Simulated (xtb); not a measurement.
# Energy and gradient calculation of C2H3Cl2Sn

System: C2H3Cl2Sn, multiplicity 2.
Method: GFN1-xTB (xtb 6.7.1).

The geometry was optimised with GFN2-xTB.

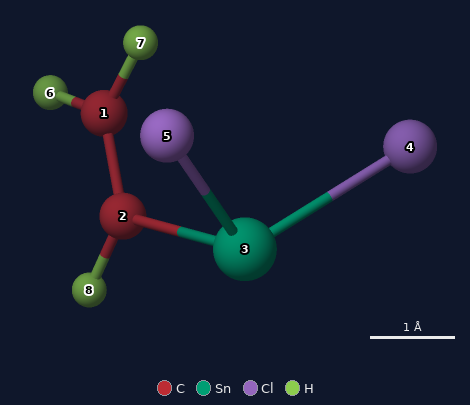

The input geometry (ball-and-stick view, seen at a tilt; atoms are numbered from 1 in the order of the input). Sticks mark near contacts.

Input file (mol.xyz)
```
8

C     -0.09267    -0.71968     1.14308
C      0.37827    -0.98707    -0.04353
Sn     0.28360     0.74246    -1.73391
Cl    -2.01860     1.41360    -1.72704
Cl     1.32869     2.62489    -0.67896
H     -0.08246    -1.44991     1.94709
H     -0.51890     0.23868     1.40014
H      0.81427    -1.92006    -0.36277
```

Command:
```bash
xtb mol.xyz --grad --chrg 0 --uhf 1 --gfn 1 --json | tee mol.out
```

Output
```
* xtb version 6.7.1
   ID    Z sym.   atoms
    1    6 C      1, 2
    2   50 Sn     3
    3   17 Cl     4, 5
    4    1 H      6-8

           -------------------------------------------------
          |                Calculation Setup                |
           -------------------------------------------------

          program call               : xtb mol.xyz --grad --chrg 0 --uhf 1 --gfn 1 --json
          coordinate file            : mol.xyz
          omp threads                :                     1

           -------------------------------------------------
          |                 G F N 1 - x T B                 |
           -------------------------------------------------

      * Hamiltonian:
        H0-scaling (s, p, d)           1.850000    2.250000    2.000000
        zeta-weighting                 0.000000
      * Dispersion:
        s8                             2.400000
        a1                             0.630000
        a2                             5.000000
        s9                             0.000000
      * Repulsion:
        kExp                           1.500000
        rExp                           1.000000
      * Coulomb:
        alpha                          2.000000
        third order                    atomic
        anisotropic                    false
      * Halogen bond correction:
        rad-scale                      1.300000
        damping                        0.440000

          ...................................................
          :                      SETUP                      :
          :.................................................:
          :  # basis functions                  44          :
          :  # atomic orbitals                  41          :
          :  # shells                           19          :
          :  # electrons                        29          :
          :  # halogen bonds                     0          :
          :  max. iterations                   250          :
          :  Hamiltonian                  GFN1-xTB          :
          :  restarted?                      false          :
          :  GBSA solvation                  false          :
          :  PC potential                    false          :
          :  electronic temp.          300.0000000     K    :
          :  accuracy                    1.0000000          :
          :  -> integral cutoff          0.2500000E+02      :
          :  -> integral neglect         0.1000000E-07      :
          :  -> SCF convergence          0.1000000E-05 Eh   :
          :  -> wf. convergence          0.2000000E-04 e    :
          :  Broyden damping             0.4000000          :
          :  net charge                          0          :
          :  unpaired electrons                  1          :
          ...................................................

 iter      E             dE          RMSdq      gap      omega  full diag
   1    -16.9107239 -0.169107E+02  0.673E+00    3.83       0.0  T
   2    -16.9512662 -0.405423E-01  0.443E+00    3.58       1.0  T
   3    -16.9492378  0.202842E-02  0.111E+00    3.60       1.0  T
   4    -16.9520735 -0.283566E-02  0.254E-01    3.60       1.0  T
   5    -16.9524706 -0.397156E-03  0.457E-02    3.59       1.0  T
   6    -16.9524750 -0.433727E-05  0.310E-03    3.59      11.4  T
   7    -16.9524750 -0.418231E-07  0.101E-03    3.59      34.9  T
   8    -16.9524750 -0.526047E-08  0.142E-04    3.59     249.5  T
   9    -16.9524750 -0.159694E-10  0.776E-05    3.59     455.7  T

   *** convergence criteria satisfied after 9 iterations ***

         #    Occupation            Energy/Eh            Energy/eV
      -------------------------------------------------------------
         1        2.0000           -0.9654693             -26.2718
       ...           ...                  ...                  ...
         9        2.0000           -0.4809018             -13.0860
        10        2.0000           -0.4791142             -13.0374
        11        2.0000           -0.4747459             -12.9185
        12        2.0000           -0.4649097             -12.6508
        13        2.0000           -0.4599442             -12.5157
        14        2.0000           -0.4573533             -12.4452
        15        1.0000           -0.4102515             -11.1635 (HOMO)
        16                         -0.2782141              -7.5706 (LUMO)
        17                         -0.2119090              -5.7663
        18                         -0.2012171              -5.4754
        19                         -0.1957232              -5.3259
        20                         -0.1342964              -3.6544
       ...                                ...                  ...
        41                          0.6105766              16.6146
      -------------------------------------------------------------
                  HL-Gap            0.1320374 Eh            3.5929 eV
             Fermi-level           -0.3890025 Eh          -10.5853 eV

 SCC (total)                   0 d,  0 h,  0 min,  0.009 sec
 SCC setup                      ...        0 min,  0.000 sec (  0.805%)
 Dispersion                     ...        0 min,  0.000 sec (  0.306%)
 classical contributions        ...        0 min,  0.000 sec (  0.138%)
 integral evaluation            ...        0 min,  0.002 sec ( 26.501%)
 iterations                     ...        0 min,  0.002 sec ( 27.196%)
 molecular gradient             ...        0 min,  0.004 sec ( 43.430%)
 printout                       ...        0 min,  0.000 sec (  1.541%)

         :::::::::::::::::::::::::::::::::::::::::::::::::::::
         ::                     SUMMARY                     ::
         :::::::::::::::::::::::::::::::::::::::::::::::::::::
         :: total energy             -16.842237396041 Eh    ::
         :: gradient norm              0.019336777685 Eh/a0 ::
         :: HOMO-LUMO gap              3.592920008838 eV    ::
         ::.................................................::
         :: SCC energy               -16.952475020538 Eh    ::
         :: -> electrostatic           0.009399973142 Eh    ::
         :: repulsion energy           0.113936912218 Eh    ::
         :: dispersion energy         -0.003699287721 Eh    ::
         :: halogen bond corr.         0.000000000000 Eh    ::
         :: add. restraining           0.000000000000 Eh    ::
         :: total charge               0.000000000001 e     ::
         :::::::::::::::::::::::::::::::::::::::::::::::::::::

           -------------------------------------------------
          |                Property Printout                |
           -------------------------------------------------

    * Orbital Energies and Occupations

         #    Occupation            Energy/Eh            Energy/eV
      -------------------------------------------------------------
         1        2.0000           -0.9654693             -26.2718
       ...           ...                  ...                  ...
         3        2.0000           -0.8706595             -23.6919
         4        2.0000           -0.6679089             -18.1747
         5        2.0000           -0.6144369             -16.7197
         6        2.0000           -0.5719282             -15.5630
         7        2.0000           -0.5367045             -14.6045
         8        2.0000           -0.4936360             -13.4325
         9        2.0000           -0.4809018             -13.0860
        10        2.0000           -0.4791142             -13.0374
        11        2.0000           -0.4747459             -12.9185
        12        2.0000           -0.4649097             -12.6508
        13        2.0000           -0.4599442             -12.5157
        14        2.0000           -0.4573533             -12.4452
        15        1.0000           -0.4102515             -11.1635 (HOMO)
        16                         -0.2782141              -7.5706 (LUMO)
        17                         -0.2119090              -5.7663
        18                         -0.2012171              -5.4754
        19                         -0.1957232              -5.3259
        20                         -0.1342964              -3.6544
        21                         -0.1130509              -3.0763
        22                         -0.0818950              -2.2285
        23                         -0.0530294              -1.4430
        24                         -0.0503917              -1.3712
        25                         -0.0407333              -1.1084
        26                         -0.0240568              -0.6546
       ...                                ...                  ...
        41                          0.6105766              16.6146
      -------------------------------------------------------------
                  HL-Gap            0.1320374 Eh            3.5929 eV
             Fermi-level           -0.3890025 Eh          -10.5853 eV

  Mulliken/CM5 charges         n(s)   n(p)   n(d)
     1C    -0.03723 -0.13846   1.055  2.983  0.000
     2C    -0.05864 -0.11850   1.150  2.908  0.000
     3Sn    0.39923  0.40981   1.982  1.298  0.321
     4Cl   -0.23455 -0.23985   1.944  5.295 -0.005
     5Cl   -0.23424 -0.23954   1.944  5.295 -0.005
     6H     0.06419  0.11649   0.936  0.000  0.000
     7H     0.05551  0.10972   0.944  0.000  0.000
     8H     0.04574  0.10033   0.954  0.000  0.000

Wiberg/Mayer (AO) data.
largest (>0.10) Wiberg bond orders for each atom

 ---------------------------------------------------------------------------
     #   Z sym  total        # sym  WBO       # sym  WBO       # sym  WBO
 ---------------------------------------------------------------------------
     1   6 C    3.995 --     2 C    2.069     7 H    0.963     6 H    0.926
     2   6 C    3.794 --     1 C    2.069     8 H    0.977     3 Sn   0.501
                             5 Cl   0.105     4 Cl   0.105
     3  50 Sn   2.580 --     5 Cl   1.022     4 Cl   1.022     2 C    0.501
     4  17 Cl   1.216 --     3 Sn   1.022     2 C    0.105
     5  17 Cl   1.216 --     3 Sn   1.022     2 C    0.105
     6   1 H    1.001 --     1 C    0.926
     7   1 H    1.006 --     1 C    0.963
     8   1 H    1.005 --     2 C    0.977
 ---------------------------------------------------------------------------

Topologies differ in total number of bonds
Writing topology from bond orders to xtbtopo.mol

 dipole moment from electron density (au)
     X       Y       Z
   0.8400  -2.0953  -0.2613  total (Debye):    5.776

           -------------------------------------------------
          | TOTAL ENERGY              -16.842237396041 Eh   |
          | GRADIENT NORM               0.019336777685 Eh/α |
          | HOMO-LUMO GAP               3.592920008838 eV   |
           -------------------------------------------------

------------------------------------------------------------------------
------------------------------------------------------------------------
 total:
 *  cpu-time:     0 d,  0 h,  0 min,  0.015 sec
 * ratio c/w:     1.000 speedup
 SCF:
 *  cpu-time:     0 d,  0 h,  0 min,  0.009 sec
 * ratio c/w:     1.000 speedup
```

Standard error
```
normal termination of xtb
```

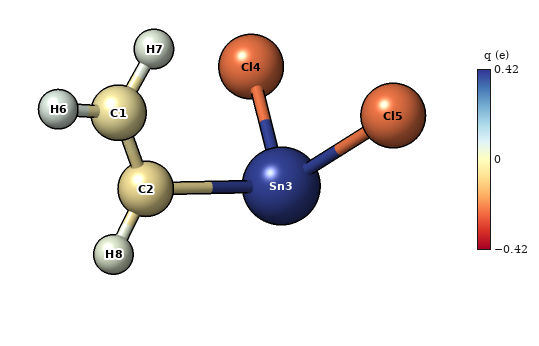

Mulliken charges, as the colour of each atom (ball-and-stick view, seen at a tilt; atoms are numbered from 1 in the order of the input). By element: C −0.06 to −0.04, Sn +0.40, Cl −0.23 and H +0.05 to +0.06 e.

Summary

```csv
quantity,value
outcome,converged
electrons treated,29
total energy,−16.842237 hartree
dispersion energy,−0.003699 hartree
basis functions,44
largest force,0.704 eV/Å
dipole moment,5.78 D
hardware,"1 thread of Intel Xeon (Emerald Rapids), 192 GiB of memory available, shared host"
peak memory,0.068 GiB
```
